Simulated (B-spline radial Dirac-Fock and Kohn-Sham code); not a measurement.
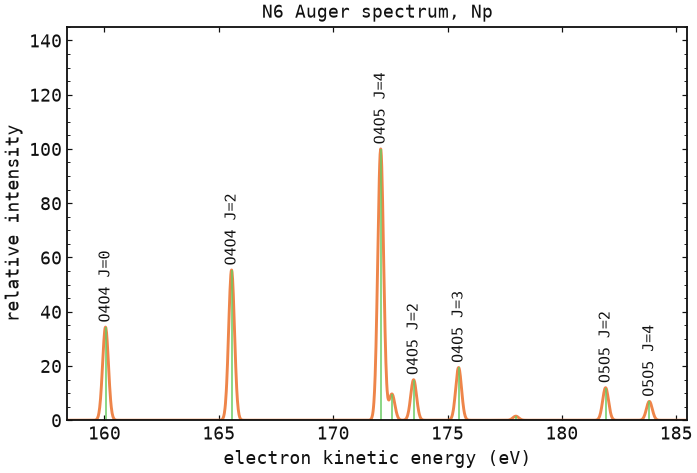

The Auger multiplet of an N6 hole with both final holes in O45, lines labelled by the leading pair of holes and J, broadened by 0.30 eV full width. Kinetic energies count from the vacuum level; very weak lines are left out. Lines are named by their largest jj component, which in light atoms can differ from the customary names. The figure is for neutral Np in the configuration [Rn] 5f4 7s2 7p1, which is not the ground configuration. Level of theory: Dirac–Fock ΔSCF energies in intermediate coupling of the two holes, Coulomb rates, valence shells as spectators; calculated with a radial B-spline solver.

Which line is strongest?

Answer. N6-O4O5 J=4 at 172.1 eV, 39 % of the multiplet.

How wide is the N6 level from this decay?

Answer. 0.0234 eV from this multiplet.
